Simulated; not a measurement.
## Molecular dynamics, with input and output: CH5AlO (part 1 of 5)

- system: CH5AlO
- method: RKS r2SCANh-D4/def2-SVP

It belongs to a series of runs on one base structure; here: dynamics from the highest image of the converged band. Figures and captions count atoms from 1; the log counts them from 0 in places.

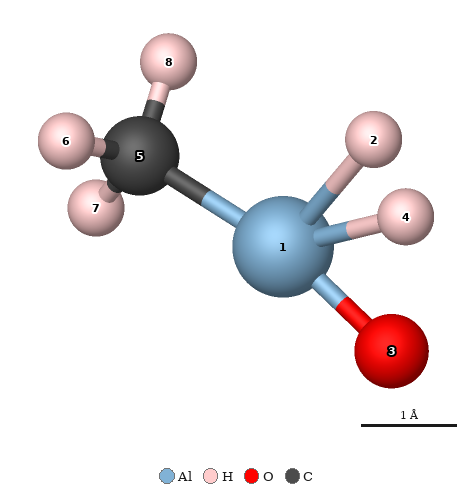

The structure as given in the input (ball-and-stick view, seen at a tilt; atoms are numbered from 1 in the order of the input). Sticks mark near contacts. Bond lengths as drawn: Al–C 1.93 Å, Al–H 1.75 to 1.93 Å, Al–O 1.63 Å and C–H 1.10 Å.

**Summary**

```tsv
quantity	value
outcome	finished
mean temperature over the second half	368 K
trajectory	200 steps, 100 fs
ensemble	nve
temperature in the input	300.0 K
time step	0.5 fs
potential energy (last step)	−9754.0212 eV
mean-field energy (last step)	−9753.9981 eV
largest force (length of the vector) (last step)	0.803 eV/Å
hardware	2 threads of INTEL XEON PLATINUM @ 2.10GHz (Emerald Rapids), 24 GiB of memory available, shared host
wall time	2.5 min (CPU time 4.7 min)
peak memory	0.17 GiB
```

**Remarks**

So short a trajectory is not equilibrated.

**Input file**
```yaml
crystal:
  periodic: [false, false, false]
  atoms:
    - { symbol: Al, position_ang: [-0.170355, -0.692986, -0.227341] }
    - { symbol: H, position_ang: [-0.117352, 0.100029, -1.988717] }
    - { symbol: O, position_ang: [-0.524223, -2.062089, -1.040121] }
    - { symbol: H, position_ang: [-0.304493, -0.766613, -1.97051] }
    - { symbol: C, position_ang: [0.218129, 0.647505, 1.103628] }
    - { symbol: H, position_ang: [1.272152, 0.959419, 1.051253] }
    - { symbol: H, position_ang: [0.028194, 0.271187, 2.11979] }
    - { symbol: H, position_ang: [-0.40215, 1.543547, 0.951918] }
basis:
  gaussian: { orbitals: def2-SVP }
hamiltonian:
  xc: r2scanh
  dispersion: d4
md:
  timestep: 0.5
  n_steps: 200
  ensemble: nve
  temperature: 300.0
  initial_velocities: maxwell_boltzmann
  seed: 4165
```

Run as:
```bash
dft run input.yaml --threads 2 --pin off --max-ram 3072MiB --backend cpu --events-out ev --progress --plain --runs-dir out
```

**Log**
```
Engine: dft, x86_64-unknown-linux-gnu
Functional definition: r2SCANh
  parameter a = 0.1
  parameter k0 = 0.174
  parameter k1 = 0.065
  parameter a1 = 4.9479
  exchange = (1 - a)*r2scan_x(k0 = k0, k1 = k1, a1 = a1) + a*exact_x
  correlation = r2scan_c
742 factors; integrals over basis functions are off by at most 4.3e-4 eV
mean field evaluation 1: about -9740.7223 eV, gradient 7.8e1 eV
mean field evaluation 2: about -9627.1499 eV, gradient 1.9e2 eV
mean field evaluation 4: about -9753.5300 eV, gradient 1.3e1 eV
mean field evaluation 8: about -9753.9489 eV, gradient 1.3e-1 eV
mean field -9753.95095304 eV, -358.4510860588 hartree, gradient 5.3e-5 eV, S^2 0.000000; 0 other end points of the search recorded, 0 dependent functions left out
the calculation of the forces begins
reference -9753.95096285 eV, -358.4510864194 hartree; 16, 16 occupied and 55, 55 virtual orbitals, 742 factors
md step     0: t =     0.00 fs  T =   300.0 K  F+E_penalty+E_count = -9753.97684424 eV  E_kin = 0.232668 eV  conserved = -9753.74417624 eV  (25 SCF iters)
these checks for a lower state are left out or cut short: starts, cluster_reference, orbital_swaps, neighbouring_geometries, increment
742 factors; integrals over basis functions are off by at most 4.3e-4 eV
mean field evaluation 16: about -9753.9443 eV, gradient 7.1e-1 eV
mean field -9753.94832850 eV, -358.4509896086 hartree, gradient 3.5e-5 eV, S^2 0.000000; 0 other end points of the search recorded, 0 dependent functions left out
the calculation of the forces begins
reference -9753.94833830 eV, -358.4509899688 hartree; 16, 16 occupied and 55, 55 virtual orbitals, 742 factors
md step     1: t =     0.50 fs  T =   296.6 K  F+E_penalty+E_count = -9753.97421913 eV  E_kin = 0.230065 eV  conserved = -9753.74415414 eV  (25 SCF iters)
[... from here on the SCF iterations and repeated set-up lines of each step are left out, up to the last step ...]
md step     2: t =     1.00 fs  T =   287.3 K  F+E_penalty+E_count = -9753.96686890 eV  E_kin = 0.222819 eV  conserved = -9753.74405025 eV  (24 SCF iters)
md step     3: t =     1.50 fs  T =   274.1 K  F+E_penalty+E_count = -9753.95649401 eV  E_kin = 0.212600 eV  conserved = -9753.74389368 eV  (24 SCF iters)
md step     4: t =     2.00 fs  T =   260.3 K  F+E_penalty+E_count = -9753.94558260 eV  E_kin = 0.201840 eV  conserved = -9753.74374231 eV  (24 SCF iters)
md step     5: t =     2.50 fs  T =   248.7 K  F+E_penalty+E_count = -9753.93651253 eV  E_kin = 0.192855 eV  conserved = -9753.74365782 eV  (24 SCF iters)
md step     6: t =     3.00 fs  T =   241.0 K  F+E_penalty+E_count = -9753.93061425 eV  E_kin = 0.186943 eV  conserved = -9753.74367167 eV  (24 SCF iters)
md step     7: t =     3.50 fs  T =   237.2 K  F+E_penalty+E_count = -9753.92769599 eV  E_kin = 0.183929 eV  conserved = -9753.74376651 eV  (25 SCF iters)
md step     8: t =     4.00 fs  T =   235.2 K  F+E_penalty+E_count = -9753.92630513 eV  E_kin = 0.182418 eV  conserved = -9753.74388731 eV  (25 SCF iters)
md step     9: t =     4.50 fs  T =   232.8 K  F+E_penalty+E_count = -9753.92456158 eV  E_kin = 0.180588 eV  conserved = -9753.74397363 eV  (26 SCF iters)
md step    10: t =     5.00 fs  T =   228.3 K  F+E_penalty+E_count = -9753.92108782 eV  E_kin = 0.177099 eV  conserved = -9753.74398892 eV  (25 SCF iters)
md step    11: t =     5.50 fs  T =   221.3 K  F+E_penalty+E_count = -9753.91559074 eV  E_kin = 0.171660 eV  conserved = -9753.74393090 eV  (26 SCF iters)
md step    12: t =     6.00 fs  T =   212.9 K  F+E_penalty+E_count = -9753.90892414 eV  E_kin = 0.165101 eV  conserved = -9753.74382362 eV  (26 SCF iters)
md step    13: t =     6.50 fs  T =   205.1 K  F+E_penalty+E_count = -9753.90273398 eV  E_kin = 0.159031 eV  conserved = -9753.74370254 eV  (26 SCF iters)
md step    14: t =     7.00 fs  T =   200.3 K  F+E_penalty+E_count = -9753.89890874 eV  E_kin = 0.155307 eV  conserved = -9753.74360166 eV  (25 SCF iters)
md step    15: t =     7.50 fs  T =   200.5 K  F+E_penalty+E_count = -9753.89903812 eV  E_kin = 0.155492 eV  conserved = -9753.74354603 eV  (25 SCF iters)
md step    16: t =     8.00 fs  T =   206.9 K  F+E_penalty+E_count = -9753.90400483 eV  E_kin = 0.160456 eV  conserved = -9753.74354911 eV  (25 SCF iters)
md step    17: t =     8.50 fs  T =   219.4 K  F+E_penalty+E_count = -9753.91376280 eV  E_kin = 0.170151 eV  conserved = -9753.74361200 eV  (24 SCF iters)
md step    18: t =     9.00 fs  T =   236.7 K  F+E_penalty+E_count = -9753.92731808 eV  E_kin = 0.183595 eV  conserved = -9753.74372338 eV  (26 SCF iters)
md step    19: t =     9.50 fs  T =   256.7 K  F+E_penalty+E_count = -9753.94291476 eV  E_kin = 0.199055 eV  conserved = -9753.74385987 eV  (25 SCF iters)
md step    20: t =    10.00 fs  T =   276.5 K  F+E_penalty+E_count = -9753.95841609 eV  E_kin = 0.214428 eV  conserved = -9753.74398797 eV  (25 SCF iters)
md step    21: t =    10.50 fs  T =   293.7 K  F+E_penalty+E_count = -9753.97183913 eV  E_kin = 0.227769 eV  conserved = -9753.74407045 eV  (25 SCF iters)
md step    22: t =    11.00 fs  T =   306.7 K  F+E_penalty+E_count = -9753.98193443 eV  E_kin = 0.237856 eV  conserved = -9753.74407843 eV  (25 SCF iters)
md step    23: t =    11.50 fs  T =   315.4 K  F+E_penalty+E_count = -9753.98861951 eV  E_kin = 0.244613 eV  conserved = -9753.74400661 eV  (25 SCF iters)
md step    24: t =    12.00 fs  T =   321.3 K  F+E_penalty+E_count = -9753.99303671 eV  E_kin = 0.249153 eV  conserved = -9753.74388374 eV  (25 SCF iters)
md step    25: t =    12.50 fs  T =   326.6 K  F+E_penalty+E_count = -9753.99709396 eV  E_kin = 0.253328 eV  conserved = -9753.74376639 eV  (25 SCF iters)
md step    26: t =    13.00 fs  T =   333.8 K  F+E_penalty+E_count = -9754.00259516 eV  E_kin = 0.258882 eV  conserved = -9753.74371316 eV  (24 SCF iters)
md step    27: t =    13.50 fs  T =   343.8 K  F+E_penalty+E_count = -9754.01035369 eV  E_kin = 0.266602 eV  conserved = -9753.74375179 eV  (24 SCF iters)
md step    28: t =    14.00 fs  T =   355.8 K  F+E_penalty+E_count = -9754.01977528 eV  E_kin = 0.275913 eV  conserved = -9753.74386249 eV  (24 SCF iters)
md step    29: t =    14.50 fs  T =   367.7 K  F+E_penalty+E_count = -9754.02915265 eV  E_kin = 0.285162 eV  conserved = -9753.74399079 eV  (26 SCF iters)
md step    30: t =    15.00 fs  T =   377.0 K  F+E_penalty+E_count = -9754.03648601 eV  E_kin = 0.292407 eV  conserved = -9753.74407924 eV  (25 SCF iters)
md step    31: t =    15.50 fs  T =   382.0 K  F+E_penalty+E_count = -9754.04036382 eV  E_kin = 0.296269 eV  conserved = -9753.74409472 eV  (25 SCF iters)
md step    32: t =    16.00 fs  T =   382.2 K  F+E_penalty+E_count = -9754.04048976 eV  E_kin = 0.296453 eV  conserved = -9753.74403690 eV  (25 SCF iters)
md step    33: t =    16.50 fs  T =   378.8 K  F+E_penalty+E_count = -9754.03771306 eV  E_kin = 0.293783 eV  conserved = -9753.74392986 eV  (25 SCF iters)
md step    34: t =    17.00 fs  T =   373.7 K  F+E_penalty+E_count = -9754.03367207 eV  E_kin = 0.289864 eV  conserved = -9753.74380774 eV  (25 SCF iters)
md step    35: t =    17.50 fs  T =   369.5 K  F+E_penalty+E_count = -9754.03026622 eV  E_kin = 0.286564 eV  conserved = -9753.74370253 eV  (26 SCF iters)
md step    36: t =    18.00 fs  T =   368.1 K  F+E_penalty+E_count = -9754.02914692 eV  E_kin = 0.285509 eV  conserved = -9753.74363748 eV  (26 SCF iters)
md step    37: t =    18.50 fs  T =   371.0 K  F+E_penalty+E_count = -9754.03133914 eV  E_kin = 0.287714 eV  conserved = -9753.74362466 eV  (24 SCF iters)
md step    38: t =    19.00 fs  T =   378.3 K  F+E_penalty+E_count = -9754.03703943 eV  E_kin = 0.293374 eV  conserved = -9753.74366552 eV  (25 SCF iters)
md step    39: t =    19.50 fs  T =   389.2 K  F+E_penalty+E_count = -9754.04559648 eV  E_kin = 0.301847 eV  conserved = -9753.74374980 eV  (25 SCF iters)
md step    40: t =    20.00 fs  T =   402.1 K  F+E_penalty+E_count = -9754.05567602 eV  E_kin = 0.311819 eV  conserved = -9753.74385726 eV  (25 SCF iters)
md step    41: t =    20.50 fs  T =   414.7 K  F+E_penalty+E_count = -9754.06559317 eV  E_kin = 0.321635 eV  conserved = -9753.74395860 eV  (26 SCF iters)
md step    42: t =    21.00 fs  T =   425.2 K  F+E_penalty+E_count = -9754.07377850 eV  E_kin = 0.329757 eV  conserved = -9753.74402138 eV  (25 SCF iters)
md step    43: t =    21.50 fs  T =   432.3 K  F+E_penalty+E_count = -9754.07928294 eV  E_kin = 0.335263 eV  conserved = -9753.74402017 eV  (25 SCF iters)
md step    44: t =    22.00 fs  T =   436.1 K  F+E_penalty+E_count = -9754.08215817 eV  E_kin = 0.338208 eV  conserved = -9753.74395025 eV  (25 SCF iters)
md step    45: t =    22.50 fs  T =   438.0 K  F+E_penalty+E_count = -9754.08350874 eV  E_kin = 0.339672 eV  conserved = -9753.74383694 eV  (26 SCF iters)
md step    46: t =    23.00 fs  T =   440.1 K  F+E_penalty+E_count = -9754.08508465 eV  E_kin = 0.341353 eV  conserved = -9753.74373151 eV  (25 SCF iters)
md step    47: t =    23.50 fs  T =   444.6 K  F+E_penalty+E_count = -9754.08849324 eV  E_kin = 0.344805 eV  conserved = -9753.74368862 eV  (24 SCF iters)
md step    48: t =    24.00 fs  T =   452.1 K  F+E_penalty+E_count = -9754.09437548 eV  E_kin = 0.350640 eV  conserved = -9753.74373585 eV  (24 SCF iters)
md step    49: t =    24.50 fs  T =   461.8 K  F+E_penalty+E_count = -9754.10199820 eV  E_kin = 0.358142 eV  conserved = -9753.74385601 eV  (24 SCF iters)
md step    50: t =    25.00 fs  T =   471.3 K  F+E_penalty+E_count = -9754.10951575 eV  E_kin = 0.365519 eV  conserved = -9753.74399685 eV  (24 SCF iters)
md step    51: t =    25.50 fs  T =   477.9 K  F+E_penalty+E_count = -9754.11475927 eV  E_kin = 0.370659 eV  conserved = -9753.74410034 eV  (25 SCF iters)
md step    52: t =    26.00 fs  T =   479.6 K  F+E_penalty+E_count = -9754.11612115 eV  E_kin = 0.371991 eV  conserved = -9753.74413060 eV  (26 SCF iters)
md step    53: t =    26.50 fs  T =   475.8 K  F+E_penalty+E_count = -9754.11311564 eV  E_kin = 0.369031 eV  conserved = -9753.74408456 eV  (25 SCF iters)
md step    54: t =    27.00 fs  T =   467.4 K  F+E_penalty+E_count = -9754.10644611 eV  E_kin = 0.362462 eV  conserved = -9753.74398453 eV  (26 SCF iters)
md step    55: t =    27.50 fs  T =   456.2 K  F+E_penalty+E_count = -9754.09767247 eV  E_kin = 0.353808 eV  conserved = -9753.74386422 eV  (25 SCF iters)
md step    56: t =    28.00 fs  T =   444.8 K  F+E_penalty+E_count = -9754.08868865 eV  E_kin = 0.344932 eV  conserved = -9753.74375644 eV  (25 SCF iters)
md step    57: t =    28.50 fs  T =   435.2 K  F+E_penalty+E_count = -9754.08120292 eV  E_kin = 0.337517 eV  conserved = -9753.74368561 eV  (24 SCF iters)
md step    58: t =    29.00 fs  T =   428.9 K  F+E_penalty+E_count = -9754.07634036 eV  E_kin = 0.332674 eV  conserved = -9753.74366586 eV  (24 SCF iters)
md step    59: t =    29.50 fs  T =   426.4 K  F+E_penalty+E_count = -9754.07441306 eV  E_kin = 0.330713 eV  conserved = -9753.74370003 eV  (25 SCF iters)
md step    60: t =    30.00 fs  T =   426.9 K  F+E_penalty+E_count = -9754.07487473 eV  E_kin = 0.331095 eV  conserved = -9753.74377965 eV  (25 SCF iters)
md step    61: t =    30.50 fs  T =   428.8 K  F+E_penalty+E_count = -9754.07646294 eV  E_kin = 0.332578 eV  conserved = -9753.74388499 eV  (25 SCF iters)
md step    62: t =    31.00 fs  T =   430.1 K  F+E_penalty+E_count = -9754.07752326 eV  E_kin = 0.333537 eV  conserved = -9753.74398673 eV  (26 SCF iters)
md step    63: t =    31.50 fs  T =   428.6 K  F+E_penalty+E_count = -9754.07648491 eV  E_kin = 0.332435 eV  conserved = -9753.74405000 eV  (25 SCF iters)
md step    64: t =    32.00 fs  T =   423.4 K  F+E_penalty+E_count = -9754.07240837 eV  E_kin = 0.328363 eV  conserved = -9753.74404529 eV  (26 SCF iters)
md step    65: t =    32.50 fs  T =   414.5 K  F+E_penalty+E_count = -9754.06543320 eV  E_kin = 0.321471 eV  conserved = -9753.74396266 eV  (25 SCF iters)
md step    66: t =    33.00 fs  T =   403.7 K  F+E_penalty+E_count = -9754.05690070 eV  E_kin = 0.313076 eV  conserved = -9753.74382515 eV  (26 SCF iters)
md step    67: t =    33.50 fs  T =   393.6 K  F+E_penalty+E_count = -9754.04897520 eV  E_kin = 0.305289 eV  conserved = -9753.74368666 eV  (26 SCF iters)
md step    68: t =    34.00 fs  T =   387.1 K  F+E_penalty+E_count = -9754.04380856 eV  E_kin = 0.300200 eV  conserved = -9753.74360896 eV  (25 SCF iters)
md step    69: t =    34.50 fs  T =   385.5 K  F+E_penalty+E_count = -9754.04259908 eV  E_kin = 0.298971 eV  conserved = -9753.74362792 eV  (25 SCF iters)
md step    70: t =    35.00 fs  T =   388.5 K  F+E_penalty+E_count = -9754.04504399 eV  E_kin = 0.301310 eV  conserved = -9753.74373359 eV  (26 SCF iters)
md step    71: t =    35.50 fs  T =   394.1 K  F+E_penalty+E_count = -9754.04949285 eV  E_kin = 0.305617 eV  conserved = -9753.74387551 eV  (25 SCF iters)
md step    72: t =    36.00 fs  T =   399.4 K  F+E_penalty+E_count = -9754.05371500 eV  E_kin = 0.309724 eV  conserved = -9753.74399147 eV  (25 SCF iters)
md step    73: t =    36.50 fs  T =   402.0 K  F+E_penalty+E_count = -9754.05584823 eV  E_kin = 0.311808 eV  conserved = -9753.74404065 eV  (25 SCF iters)
md step    74: t =    37.00 fs  T =   401.0 K  F+E_penalty+E_count = -9754.05504402 eV  E_kin = 0.311027 eV  conserved = -9753.74401659 eV  (25 SCF iters)
md step    75: t =    37.50 fs  T =   396.7 K  F+E_penalty+E_count = -9754.05160175 eV  E_kin = 0.307664 eV  conserved = -9753.74393820 eV  (25 SCF iters)
md step    76: t =    38.00 fs  T =   390.5 K  F+E_penalty+E_count = -9754.04668975 eV  E_kin = 0.302852 eV  conserved = -9753.74383789 eV  (25 SCF iters)
md step    77: t =    38.50 fs  T =   384.4 K  F+E_penalty+E_count = -9754.04185434 eV  E_kin = 0.298108 eV  conserved = -9753.74374663 eV  (26 SCF iters)
md step    78: t =    39.00 fs  T =   380.2 K  F+E_penalty+E_count = -9754.03853140 eV  E_kin = 0.294845 eV  conserved = -9753.74368607 eV  (25 SCF iters)
md step    79: t =    39.50 fs  T =   379.1 K  F+E_penalty+E_count = -9754.03769119 eV  E_kin = 0.294024 eV  conserved = -9753.74366703 eV  (25 SCF iters)
md step    80: t =    40.00 fs  T =   381.6 K  F+E_penalty+E_count = -9754.03964739 eV  E_kin = 0.295955 eV  conserved = -9753.74369222 eV  (25 SCF iters)
md step    81: t =    40.50 fs  T =   387.1 K  F+E_penalty+E_count = -9754.04400761 eV  E_kin = 0.300250 eV  conserved = -9753.74375727 eV  (25 SCF iters)
md step    82: t =    41.00 fs  T =   394.4 K  F+E_penalty+E_count = -9754.04975054 eV  E_kin = 0.305901 eV  conserved = -9753.74384926 eV  (25 SCF iters)
md step    83: t =    41.50 fs  T =   401.6 K  F+E_penalty+E_count = -9754.05544278 eV  E_kin = 0.311497 eV  conserved = -9753.74394540 eV  (26 SCF iters)
md step    84: t =    42.00 fs  T =   406.9 K  F+E_penalty+E_count = -9754.05959515 eV  E_kin = 0.315576 eV  conserved = -9753.74401932 eV  (25 SCF iters)
md step    85: t =    42.50 fs  T =   408.8 K  F+E_penalty+E_count = -9754.06109076 eV  E_kin = 0.317047 eV  conserved = -9753.74404377 eV  (25 SCF iters)
md step    86: t =    43.00 fs  T =   406.9 K  F+E_penalty+E_count = -9754.05959631 eV  E_kin = 0.315592 eV  conserved = -9753.74400412 eV  (25 SCF iters)
md step    87: t =    43.50 fs  T =   402.1 K  F+E_penalty+E_count = -9754.05577807 eV  E_kin = 0.311870 eV  conserved = -9753.74390829 eV  (25 SCF iters)
md step    88: t =    44.00 fs  T =   396.3 K  F+E_penalty+E_count = -9754.05116272 eV  E_kin = 0.307374 eV  conserved = -9753.74378914 eV  (25 SCF iters)
md step    89: t =    44.50 fs  T =   391.8 K  F+E_penalty+E_count = -9754.04760021 eV  E_kin = 0.303901 eV  conserved = -9753.74369877 eV  (25 SCF iters)
md step    90: t =    45.00 fs  T =   390.4 K  F+E_penalty+E_count = -9754.04647880 eV  E_kin = 0.302800 eV  conserved = -9753.74367886 eV  (25 SCF iters)
md step    91: t =    45.50 fs  T =   392.4 K  F+E_penalty+E_count = -9754.04809332 eV  E_kin = 0.304355 eV  conserved = -9753.74373829 eV  (26 SCF iters)
md step    92: t =    46.00 fs  T =   396.7 K  F+E_penalty+E_count = -9754.05151162 eV  E_kin = 0.307664 eV  conserved = -9753.74384787 eV  (26 SCF iters)
md step    93: t =    46.50 fs  T =   401.1 K  F+E_penalty+E_count = -9754.05501602 eV  E_kin = 0.311059 eV  conserved = -9753.74395728 eV  (25 SCF iters)
md step    94: t =    47.00 fs  T =   403.4 K  F+E_penalty+E_count = -9754.05687074 eV  E_kin = 0.312849 eV  conserved = -9753.74402196 eV  (25 SCF iters)
md step    95: t =    47.50 fs  T =   402.3 K  F+E_penalty+E_count = -9754.05601051 eV  E_kin = 0.311987 eV  conserved = -9753.74402306 eV  (25 SCF iters)
md step    96: t =    48.00 fs  T =   397.6 K  F+E_penalty+E_count = -9754.05235820 eV  E_kin = 0.308391 eV  conserved = -9753.74396706 eV  (25 SCF iters)
md step    97: t =    48.50 fs  T =   390.5 K  F+E_penalty+E_count = -9754.04674074 eV  E_kin = 0.302863 eV  conserved = -9753.74387776 eV  (25 SCF iters)
md step    98: t =    49.00 fs  T =   382.6 K  F+E_penalty+E_count = -9754.04053060 eV  E_kin = 0.296747 eV  conserved = -9753.74378400 eV  (25 SCF iters)
md step    99: t =    49.50 fs  T =   375.8 K  F+E_penalty+E_count = -9754.03519696 eV  E_kin = 0.291487 eV  conserved = -9753.74370981 eV  (25 SCF iters)
md step   100: t =    50.00 fs  T =   371.7 K  F+E_penalty+E_count = -9754.03191882 eV  E_kin = 0.288248 eV  conserved = -9753.74367070 eV  (25 SCF iters)
md step   101: t =    50.50 fs  T =   370.9 K  F+E_penalty+E_count = -9754.03132634 eV  E_kin = 0.287652 eV  conserved = -9753.74367422 eV  (25 SCF iters)
md step   102: t =    51.00 fs  T =   373.5 K  F+E_penalty+E_count = -9754.03338168 eV  E_kin = 0.289664 eV  conserved = -9753.74371814 eV  (25 SCF iters)
md step   103: t =    51.50 fs  T =   378.6 K  F+E_penalty+E_count = -9754.03740828 eV  E_kin = 0.293616 eV  conserved = -9753.74379270 eV  (26 SCF iters)
md step   104: t =    52.00 fs  T =   384.7 K  F+E_penalty+E_count = -9754.04225172 eV  E_kin = 0.298371 eV  conserved = -9753.74388048 eV  (27 SCF iters)
md step   105: t =    52.50 fs  T =   390.2 K  F+E_penalty+E_count = -9754.04656640 eV  E_kin = 0.302610 eV  conserved = -9753.74395684 eV  (25 SCF iters)
md step   106: t =    53.00 fs  T =   393.5 K  F+E_penalty+E_count = -9754.04920639 eV  E_kin = 0.305211 eV  conserved = -9753.74399525 eV  (25 SCF iters)
md step   107: t =    53.50 fs  T =   394.1 K  F+E_penalty+E_count = -9754.04963465 eV  E_kin = 0.305658 eV  conserved = -9753.74397698 eV  (25 SCF iters)
md step   108: t =    54.00 fs  T =   392.3 K  F+E_penalty+E_count = -9754.04819245 eV  E_kin = 0.304288 eV  conserved = -9753.74390449 eV  (25 SCF iters)
```
